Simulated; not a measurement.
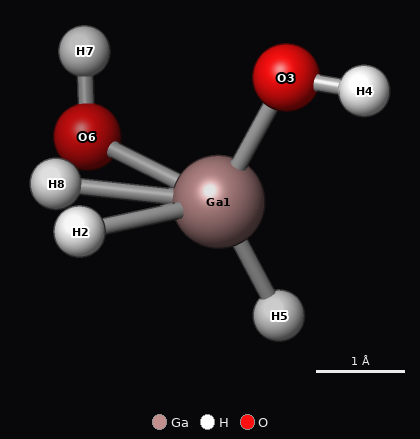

*The input geometry (ball-and-stick view, seen at a tilt; atoms are numbered from 1 in the order of the input). Sticks mark near contacts.*

Bond lengths as drawn: Ga–H 1.55 to 1.87 Å, Ga–O 1.80 to 1.95 Å and H–O 0.96 to 0.97 Å.

# Run report: GaH₅O₂, molecular dynamics (part 1 of 4)

- system: GaH₅O₂
- method: RKS B3LYP/def2-SVP

It belongs to a series of runs on one base structure; here: dynamics from the highest image of the converged band. Figures and captions count atoms from 1; the log counts them from 0 in places.

**The program's output**
```
Engine: dft, aarch64-unknown-linux-gnu
Functional definition: B3LYP
  parameter a0 = 0.2
  parameter ax = 0.72
  parameter ac = 0.81
  exchange = (1 - a0 - ax)*slater_x + ax*b88_x + a0*exact_x
  correlation = (1 - ac)*vwn_rpa_c + ac*lyp_c
892 factors; integrals over basis functions are off by at most 4.9e-4 eV
mean field evaluation 1: about -56535.1533 eV, gradient 7.5e1 eV
mean field evaluation 2: about -56491.9705 eV, gradient 1.6e2 eV
mean field evaluation 4: about -56544.3961 eV, gradient 1.3e1 eV
mean field evaluation 8: about -56544.6939 eV, gradient 1.5e-1 eV
mean field -56544.69392910 eV, -2077.9791745244 hartree, gradient 3.0e-5 eV, S^2 0.000000; 0 other end points of the search recorded, 0 dependent functions left out
the calculation of the forces begins
reference -56544.69416309 eV, -2077.9791831235 hartree; 26, 26 occupied and 59, 59 virtual orbitals, 892 factors
md step     0: t =     0.00 fs  T =   300.0 K  F+E_penalty+E_count = -56544.69392910 eV  E_kin = 0.232668 eV  conserved = -56544.46126110 eV  (24 SCF iters)
these checks for a lower state are left out or cut short: starts, cluster_reference, orbital_swaps, neighbouring_geometries, increment
892 factors; integrals over basis functions are off by at most 5.0e-4 eV
mean field evaluation 16: about -56544.6866 eV, gradient 1.0e0 eV
mean field -56544.69012266 eV, -2077.9790346404 hartree, gradient 5.8e-5 eV, S^2 0.000000; 0 other end points of the search recorded, 0 dependent functions left out
the calculation of the forces begins
reference -56544.69035677 eV, -2077.9790432437 hartree; 26, 26 occupied and 59, 59 virtual orbitals, 892 factors
md step     1: t =     0.50 fs  T =   295.2 K  F+E_penalty+E_count = -56544.69012266 eV  E_kin = 0.228934 eV  conserved = -56544.46118820 eV  (25 SCF iters)
[... from here on the SCF iterations and repeated set-up lines of each step are left out, up to the last step ...]
md step     2: t =     1.00 fs  T =   282.9 K  F+E_penalty+E_count = -56544.68042533 eV  E_kin = 0.219396 eV  conserved = -56544.46102952 eV  (25 SCF iters)
md step     3: t =     1.50 fs  T =   266.1 K  F+E_penalty+E_count = -56544.66724736 eV  E_kin = 0.206392 eV  conserved = -56544.46085541 eV  (25 SCF iters)
md step     4: t =     2.00 fs  T =   248.2 K  F+E_penalty+E_count = -56544.65324891 eV  E_kin = 0.192509 eV  conserved = -56544.46074035 eV  (24 SCF iters)
md step     5: t =     2.50 fs  T =   231.4 K  F+E_penalty+E_count = -56544.64021880 eV  E_kin = 0.179501 eV  conserved = -56544.46071807 eV  (25 SCF iters)
md step     6: t =     3.00 fs  T =   216.4 K  F+E_penalty+E_count = -56544.62856299 eV  E_kin = 0.167799 eV  conserved = -56544.46076384 eV  (25 SCF iters)
md step     7: t =     3.50 fs  T =   202.2 K  F+E_penalty+E_count = -56544.61765876 eV  E_kin = 0.156841 eV  conserved = -56544.46081794 eV  (25 SCF iters)
md step     8: t =     4.00 fs  T =   188.1 K  F+E_penalty+E_count = -56544.60674729 eV  E_kin = 0.145921 eV  conserved = -56544.46082630 eV  (25 SCF iters)
md step     9: t =     4.50 fs  T =   174.1 K  F+E_penalty+E_count = -56544.59576086 eV  E_kin = 0.134992 eV  conserved = -56544.46076855 eV  (25 SCF iters)
md step    10: t =     5.00 fs  T =   161.2 K  F+E_penalty+E_count = -56544.58564613 eV  E_kin = 0.124984 eV  conserved = -56544.46066169 eV  (25 SCF iters)
md step    11: t =     5.50 fs  T =   151.6 K  F+E_penalty+E_count = -56544.57810474 eV  E_kin = 0.117557 eV  conserved = -56544.46054775 eV  (25 SCF iters)
md step    12: t =     6.00 fs  T =   147.6 K  F+E_penalty+E_count = -56544.57493721 eV  E_kin = 0.114462 eV  conserved = -56544.46047533 eV  (25 SCF iters)
md step    13: t =     6.50 fs  T =   150.6 K  F+E_penalty+E_count = -56544.57728279 eV  E_kin = 0.116803 eV  conserved = -56544.46047940 eV  (25 SCF iters)
md step    14: t =     7.00 fs  T =   160.5 K  F+E_penalty+E_count = -56544.58506465 eV  E_kin = 0.124497 eV  conserved = -56544.46056735 eV  (25 SCF iters)
md step    15: t =     7.50 fs  T =   175.6 K  F+E_penalty+E_count = -56544.59688462 eV  E_kin = 0.136174 eV  conserved = -56544.46071087 eV  (25 SCF iters)
md step    16: t =     8.00 fs  T =   192.9 K  F+E_penalty+E_count = -56544.61047697 eV  E_kin = 0.149624 eV  conserved = -56544.46085282 eV  (25 SCF iters)
md step    17: t =     8.50 fs  T =   209.7 K  F+E_penalty+E_count = -56544.62360202 eV  E_kin = 0.162672 eV  conserved = -56544.46092992 eV  (24 SCF iters)
md step    18: t =     9.00 fs  T =   224.5 K  F+E_penalty+E_count = -56544.63503109 eV  E_kin = 0.174129 eV  conserved = -56544.46090201 eV  (24 SCF iters)
md step    19: t =     9.50 fs  T =   237.8 K  F+E_penalty+E_count = -56544.64516617 eV  E_kin = 0.184391 eV  conserved = -56544.46077476 eV  (25 SCF iters)
md step    20: t =    10.00 fs  T =   251.9 K  F+E_penalty+E_count = -56544.65594207 eV  E_kin = 0.195338 eV  conserved = -56544.46060386 eV  (24 SCF iters)
md step    21: t =    10.50 fs  T =   270.1 K  F+E_penalty+E_count = -56544.66998354 eV  E_kin = 0.209517 eV  conserved = -56544.46046663 eV  (24 SCF iters)
md step    22: t =    11.00 fs  T =   295.3 K  F+E_penalty+E_count = -56544.68943672 eV  E_kin = 0.229016 eV  conserved = -56544.46042054 eV  (24 SCF iters)
md step    23: t =    11.50 fs  T =   328.3 K  F+E_penalty+E_count = -56544.71510645 eV  E_kin = 0.254630 eV  conserved = -56544.46047664 eV  (24 SCF iters)
md step    24: t =    12.00 fs  T =   368.4 K  F+E_penalty+E_count = -56544.74629836 eV  E_kin = 0.285689 eV  conserved = -56544.46060935 eV  (24 SCF iters)
md step    25: t =    12.50 fs  T =   413.2 K  F+E_penalty+E_count = -56544.78122710 eV  E_kin = 0.320437 eV  conserved = -56544.46078999 eV  (24 SCF iters)
md step    26: t =    13.00 fs  T =   459.7 K  F+E_penalty+E_count = -56544.81750716 eV  E_kin = 0.356498 eV  conserved = -56544.46100867 eV  (24 SCF iters)
md step    27: t =    13.50 fs  T =   504.4 K  F+E_penalty+E_count = -56544.85241341 eV  E_kin = 0.391159 eV  conserved = -56544.46125400 eV  (24 SCF iters)
md step    28: t =    14.00 fs  T =   543.7 K  F+E_penalty+E_count = -56544.88315538 eV  E_kin = 0.421690 eV  conserved = -56544.46146582 eV  (24 SCF iters)
md step    29: t =    14.50 fs  T =   575.5 K  F+E_penalty+E_count = -56544.90781476 eV  E_kin = 0.446312 eV  conserved = -56544.46150296 eV  (24 SCF iters)
md step    30: t =    15.00 fs  T =   601.0 K  F+E_penalty+E_count = -56544.92728980 eV  E_kin = 0.466076 eV  conserved = -56544.46121348 eV  (24 SCF iters)
md step    31: t =    15.50 fs  T =   627.3 K  F+E_penalty+E_count = -56544.94713341 eV  E_kin = 0.486495 eV  conserved = -56544.46063803 eV  (24 SCF iters)
md step    32: t =    16.00 fs  T =   665.7 K  F+E_penalty+E_count = -56544.97647916 eV  E_kin = 0.516318 eV  conserved = -56544.46016161 eV  (24 SCF iters)
md step    33: t =    16.50 fs  T =   724.6 K  F+E_penalty+E_count = -56545.02228271 eV  E_kin = 0.561996 eV  conserved = -56544.46028714 eV  (24 SCF iters)
md step    34: t =    17.00 fs  T =   801.1 K  F+E_penalty+E_count = -56545.08236434 eV  E_kin = 0.621262 eV  conserved = -56544.46110197 eV  (24 SCF iters)
md step    35: t =    17.50 fs  T =   879.9 K  F+E_penalty+E_count = -56545.14449192 eV  E_kin = 0.682388 eV  conserved = -56544.46210431 eV  (24 SCF iters)
md step    36: t =    18.00 fs  T =   942.5 K  F+E_penalty+E_count = -56545.19367394 eV  E_kin = 0.731000 eV  conserved = -56544.46267402 eV  (24 SCF iters)
md step    37: t =    18.50 fs  T =   978.2 K  F+E_penalty+E_count = -56545.22121067 eV  E_kin = 0.758631 eV  conserved = -56544.46257966 eV  (24 SCF iters)
md step    38: t =    19.00 fs  T =   988.1 K  F+E_penalty+E_count = -56545.22833323 eV  E_kin = 0.766317 eV  conserved = -56544.46201630 eV  (24 SCF iters)
md step    39: t =    19.50 fs  T =   982.9 K  F+E_penalty+E_count = -56545.22359648 eV  E_kin = 0.762270 eV  conserved = -56544.46132677 eV  (23 SCF iters)
md step    40: t =    20.00 fs  T =   976.1 K  F+E_penalty+E_count = -56545.21778487 eV  E_kin = 0.757011 eV  conserved = -56544.46077355 eV  (25 SCF iters)
md step    41: t =    20.50 fs  T =   979.0 K  F+E_penalty+E_count = -56545.21978350 eV  E_kin = 0.759308 eV  conserved = -56544.46047552 eV  (24 SCF iters)
md step    42: t =    21.00 fs  T =   998.1 K  F+E_penalty+E_count = -56545.23455824 eV  E_kin = 0.774112 eV  conserved = -56544.46044650 eV  (24 SCF iters)
md step    43: t =    21.50 fs  T =  1034.2 K  F+E_penalty+E_count = -56545.26274414 eV  E_kin = 0.802078 eV  conserved = -56544.46066618 eV  (24 SCF iters)
md step    44: t =    22.00 fs  T =  1082.9 K  F+E_penalty+E_count = -56545.30093513 eV  E_kin = 0.839836 eV  conserved = -56544.46109902 eV  (24 SCF iters)
md step    45: t =    22.50 fs  T =  1135.5 K  F+E_penalty+E_count = -56545.34234132 eV  E_kin = 0.880673 eV  conserved = -56544.46166812 eV  (24 SCF iters)
md step    46: t =    23.00 fs  T =  1181.1 K  F+E_penalty+E_count = -56545.37818769 eV  E_kin = 0.915986 eV  conserved = -56544.46220163 eV  (24 SCF iters)
md step    47: t =    23.50 fs  T =  1209.6 K  F+E_penalty+E_count = -56545.40057038 eV  E_kin = 0.938156 eV  conserved = -56544.46241452 eV  (23 SCF iters)
md step    48: t =    24.00 fs  T =  1218.2 K  F+E_penalty+E_count = -56545.40683965 eV  E_kin = 0.944811 eV  conserved = -56544.46202852 eV  (24 SCF iters)
md step    49: t =    24.50 fs  T =  1215.2 K  F+E_penalty+E_count = -56545.40349919 eV  E_kin = 0.942430 eV  conserved = -56544.46106960 eV  (24 SCF iters)
md step    50: t =    25.00 fs  T =  1218.6 K  F+E_penalty+E_count = -56545.40524687 eV  E_kin = 0.945134 eV  conserved = -56544.46011245 eV  (24 SCF iters)
md step    51: t =    25.50 fs  T =  1245.9 K  F+E_penalty+E_count = -56545.42621894 eV  E_kin = 0.966268 eV  conserved = -56544.45995134 eV  (24 SCF iters)
md step    52: t =    26.00 fs  T =  1299.4 K  F+E_penalty+E_count = -56545.46855512 eV  E_kin = 1.007757 eV  conserved = -56544.46079839 eV  (24 SCF iters)
md step    53: t =    26.50 fs  T =  1363.5 K  F+E_penalty+E_count = -56545.51948471 eV  E_kin = 1.057486 eV  conserved = -56544.46199834 eV  (24 SCF iters)
md step    54: t =    27.00 fs  T =  1415.7 K  F+E_penalty+E_count = -56545.56067917 eV  E_kin = 1.097956 eV  conserved = -56544.46272336 eV  (24 SCF iters)
md step    55: t =    27.50 fs  T =  1441.2 K  F+E_penalty+E_count = -56545.58044653 eV  E_kin = 1.117767 eV  conserved = -56544.46267979 eV  (24 SCF iters)
md step    56: t =    28.00 fs  T =  1439.6 K  F+E_penalty+E_count = -56545.57859605 eV  E_kin = 1.116486 eV  conserved = -56544.46211038 eV  (24 SCF iters)
md step    57: t =    28.50 fs  T =  1420.8 K  F+E_penalty+E_count = -56545.56330643 eV  E_kin = 1.101897 eV  conserved = -56544.46140974 eV  (24 SCF iters)
md step    58: t =    29.00 fs  T =  1398.3 K  F+E_penalty+E_count = -56545.54528101 eV  E_kin = 1.084430 eV  conserved = -56544.46085118 eV  (24 SCF iters)
md step    59: t =    29.50 fs  T =  1383.3 K  F+E_penalty+E_count = -56545.53336099 eV  E_kin = 1.072814 eV  conserved = -56544.46054662 eV  (24 SCF iters)
md step    60: t =    30.00 fs  T =  1382.2 K  F+E_penalty+E_count = -56545.53249661 eV  E_kin = 1.071977 eV  conserved = -56544.46051943 eV  (24 SCF iters)
md step    61: t =    30.50 fs  T =  1395.7 K  F+E_penalty+E_count = -56545.54318131 eV  E_kin = 1.082412 eV  conserved = -56544.46076928 eV  (25 SCF iters)
md step    62: t =    31.00 fs  T =  1418.5 K  F+E_penalty+E_count = -56545.56144351 eV  E_kin = 1.100169 eV  conserved = -56544.46127435 eV  (23 SCF iters)
md step    63: t =    31.50 fs  T =  1440.8 K  F+E_penalty+E_count = -56545.57934017 eV  E_kin = 1.117398 eV  conserved = -56544.46194256 eV  (24 SCF iters)
md step    64: t =    32.00 fs  T =  1449.5 K  F+E_penalty+E_count = -56545.58670142 eV  E_kin = 1.124171 eV  conserved = -56544.46253067 eV  (24 SCF iters)
md step    65: t =    32.50 fs  T =  1434.4 K  F+E_penalty+E_count = -56545.57511109 eV  E_kin = 1.112461 eV  conserved = -56544.46265004 eV  (24 SCF iters)
md step    66: t =    33.00 fs  T =  1394.8 K  F+E_penalty+E_count = -56545.54376838 eV  E_kin = 1.081780 eV  conserved = -56544.46198826 eV  (24 SCF iters)
md step    67: t =    33.50 fs  T =  1344.7 K  F+E_penalty+E_count = -56545.50362430 eV  E_kin = 1.042874 eV  conserved = -56544.46075012 eV  (27 SCF iters)
md step    68: t =    34.00 fs  T =  1307.2 K  F+E_penalty+E_count = -56545.47361141 eV  E_kin = 1.013800 eV  conserved = -56544.45981139 eV  (27 SCF iters)
md step    69: t =    34.50 fs  T =  1299.2 K  F+E_penalty+E_count = -56545.46761735 eV  E_kin = 1.007620 eV  conserved = -56544.45999703 eV  (24 SCF iters)
md step    70: t =    35.00 fs  T =  1317.3 K  F+E_penalty+E_count = -56545.48279925 eV  E_kin = 1.021673 eV  conserved = -56544.46112654 eV  (27 SCF iters)
md step    71: t =    35.50 fs  T =  1340.9 K  F+E_penalty+E_count = -56545.50214507 eV  E_kin = 1.039916 eV  conserved = -56544.46222931 eV  (27 SCF iters)
md step    72: t =    36.00 fs  T =  1348.5 K  F+E_penalty+E_count = -56545.50843164 eV  E_kin = 1.045839 eV  conserved = -56544.46259263 eV  (28 SCF iters)
md step    73: t =    36.50 fs  T =  1331.7 K  F+E_penalty+E_count = -56545.49507101 eV  E_kin = 1.032836 eV  conserved = -56544.46223500 eV  (28 SCF iters)
md step    74: t =    37.00 fs  T =  1295.9 K  F+E_penalty+E_count = -56545.46660664 eV  E_kin = 1.005047 eV  conserved = -56544.46155939 eV  (28 SCF iters)
md step    75: t =    37.50 fs  T =  1253.5 K  F+E_penalty+E_count = -56545.43305334 eV  E_kin = 0.972126 eV  conserved = -56544.46092762 eV  (27 SCF iters)
md step    76: t =    38.00 fs  T =  1216.9 K  F+E_penalty+E_count = -56545.40429873 eV  E_kin = 0.943783 eV  conserved = -56544.46051549 eV  (28 SCF iters)
md step    77: t =    38.50 fs  T =  1194.8 K  F+E_penalty+E_count = -56545.38704741 eV  E_kin = 0.926673 eV  conserved = -56544.46037447 eV  (28 SCF iters)
md step    78: t =    39.00 fs  T =  1190.4 K  F+E_penalty+E_count = -56545.38373434 eV  E_kin = 0.923221 eV  conserved = -56544.46051372 eV  (28 SCF iters)
md step    79: t =    39.50 fs  T =  1200.8 K  F+E_penalty+E_count = -56545.39225452 eV  E_kin = 0.931324 eV  conserved = -56544.46093006 eV  (28 SCF iters)
md step    80: t =    40.00 fs  T =  1217.8 K  F+E_penalty+E_count = -56545.40607365 eV  E_kin = 0.944500 eV  conserved = -56544.46157413 eV  (25 SCF iters)
md step    81: t =    40.50 fs  T =  1228.7 K  F+E_penalty+E_count = -56545.41520058 eV  E_kin = 0.952917 eV  conserved = -56544.46228314 eV  (29 SCF iters)
md step    82: t =    41.00 fs  T =  1220.0 K  F+E_penalty+E_count = -56545.40894550 eV  E_kin = 0.946203 eV  conserved = -56544.46274247 eV  (29 SCF iters)
md step    83: t =    41.50 fs  T =  1184.0 K  F+E_penalty+E_count = -56545.38082830 eV  E_kin = 0.918238 eV  conserved = -56544.46259038 eV  (28 SCF iters)
md step    84: t =    42.00 fs  T =  1124.5 K  F+E_penalty+E_count = -56545.33385647 eV  E_kin = 0.872137 eV  conserved = -56544.46171904 eV  (29 SCF iters)
md step    85: t =    42.50 fs  T =  1058.6 K  F+E_penalty+E_count = -56545.28160709 eV  E_kin = 0.821020 eV  conserved = -56544.46058726 eV  (29 SCF iters)
md step    86: t =    43.00 fs  T =  1007.1 K  F+E_penalty+E_count = -56545.24107926 eV  E_kin = 0.781065 eV  conserved = -56544.46001465 eV  (27 SCF iters)
md step    87: t =    43.50 fs  T =   980.4 K  F+E_penalty+E_count = -56545.22079360 eV  E_kin = 0.760396 eV  conserved = -56544.46039731 eV  (29 SCF iters)
md step    88: t =    44.00 fs  T =   971.9 K  F+E_penalty+E_count = -56545.21506771 eV  E_kin = 0.753770 eV  conserved = -56544.46129734 eV  (29 SCF iters)
md step    89: t =    44.50 fs  T =   964.7 K  F+E_penalty+E_count = -56545.21014363 eV  E_kin = 0.748171 eV  conserved = -56544.46197252 eV  (29 SCF iters)
md step    90: t =    45.00 fs  T =   945.1 K  F+E_penalty+E_count = -56545.19504664 eV  E_kin = 0.732978 eV  conserved = -56544.46206904 eV  (29 SCF iters)
md step    91: t =    45.50 fs  T =   909.8 K  F+E_penalty+E_count = -56545.16732721 eV  E_kin = 0.705620 eV  conserved = -56544.46170696 eV  (29 SCF iters)
md step    92: t =    46.00 fs  T =   864.7 K  F+E_penalty+E_count = -56545.13182628 eV  E_kin = 0.670652 eV  conserved = -56544.46117410 eV  (29 SCF iters)
md step    93: t =    46.50 fs  T =   819.8 K  F+E_penalty+E_count = -56545.09650534 eV  E_kin = 0.635813 eV  conserved = -56544.46069263 eV  (29 SCF iters)
md step    94: t =    47.00 fs  T =   784.6 K  F+E_penalty+E_count = -56545.06888814 eV  E_kin = 0.608508 eV  conserved = -56544.46037985 eV  (29 SCF iters)
md step    95: t =    47.50 fs  T =   765.5 K  F+E_penalty+E_count = -56545.05399912 eV  E_kin = 0.593705 eV  conserved = -56544.46029381 eV  (29 SCF iters)
md step    96: t =    48.00 fs  T =   764.3 K  F+E_penalty+E_count = -56545.05326262 eV  E_kin = 0.592788 eV  conserved = -56544.46047452 eV  (29 SCF iters)
md step    97: t =    48.50 fs  T =   777.4 K  F+E_penalty+E_count = -56545.06383851 eV  E_kin = 0.602903 eV  conserved = -56544.46093589 eV  (29 SCF iters)
md step    98: t =    49.00 fs  T =   795.4 K  F+E_penalty+E_count = -56545.07852734 eV  E_kin = 0.616912 eV  conserved = -56544.46161512 eV  (26 SCF iters)
md step    99: t =    49.50 fs  T =   805.5 K  F+E_penalty+E_count = -56545.08698545 eV  E_kin = 0.624678 eV  conserved = -56544.46230748 eV  (29 SCF iters)
md step   100: t =    50.00 fs  T =   794.9 K  F+E_penalty+E_count = -56545.07912896 eV  E_kin = 0.616475 eV  conserved = -56544.46265410 eV  (29 SCF iters)
md step   101: t =    50.50 fs  T =   758.6 K  F+E_penalty+E_count = -56545.05063475 eV  E_kin = 0.588328 eV  conserved = -56544.46230725 eV  (28 SCF iters)
md step   102: t =    51.00 fs  T =   704.6 K  F+E_penalty+E_count = -56545.00778852 eV  E_kin = 0.546485 eV  conserved = -56544.46130401 eV  (29 SCF iters)
md step   103: t =    51.50 fs  T =   652.4 K  F+E_penalty+E_count = -56544.96628159 eV  E_kin = 0.505980 eV  conserved = -56544.46030118 eV  (29 SCF iters)
md step   104: t =    52.00 fs  T =   620.4 K  F+E_penalty+E_count = -56544.94123598 eV  E_kin = 0.481126 eV  conserved = -56544.46010973 eV  (29 SCF iters)
md step   105: t =    52.50 fs  T =   612.1 K  F+E_penalty+E_count = -56544.93554709 eV  E_kin = 0.474727 eV  conserved = -56544.46082032 eV  (29 SCF iters)
md step   106: t =    53.00 fs  T =   614.9 K  F+E_penalty+E_count = -56544.93857763 eV  E_kin = 0.476861 eV  conserved = -56544.46171684 eV  (29 SCF iters)
md step   107: t =    53.50 fs  T =   611.5 K  F+E_penalty+E_count = -56544.93638442 eV  E_kin = 0.474282 eV  conserved = -56544.46210269 eV  (29 SCF iters)
md step   108: t =    54.00 fs  T =   593.5 K  F+E_penalty+E_count = -56544.92216343 eV  E_kin = 0.460298 eV  conserved = -56544.46186533 eV  (29 SCF iters)
md step   109: t =    54.50 fs  T =   563.8 K  F+E_penalty+E_count = -56544.89856440 eV  E_kin = 0.437265 eV  conserved = -56544.46129953 eV  (24 SCF iters)
md step   110: t =    55.00 fs  T =   532.5 K  F+E_penalty+E_count = -56544.87372800 eV  E_kin = 0.413009 eV  conserved = -56544.46071916 eV  (24 SCF iters)
md step   111: t =    55.50 fs  T =   510.8 K  F+E_penalty+E_count = -56544.85648264 eV  E_kin = 0.396182 eV  conserved = -56544.46030030 eV  (25 SCF iters)
md step   112: t =    56.00 fs  T =   507.1 K  F+E_penalty+E_count = -56544.85338802 eV  E_kin = 0.393279 eV  conserved = -56544.46010924 eV  (25 SCF iters)
```

Run time: the B3LYP/def2-SVP dynamics run behind this (8 atoms in its input) took 8.8 min of wall time on 2 threads of Arm Neoverse N1, with a peak memory of 0.17 GiB. Launch command: `dft run input.yaml --threads 2 --pin off --max-ram 3072MiB --backend cpu --events-out ev --progress --plain --runs-dir out`. The host was shared, so the time is rough. The program was a development build.
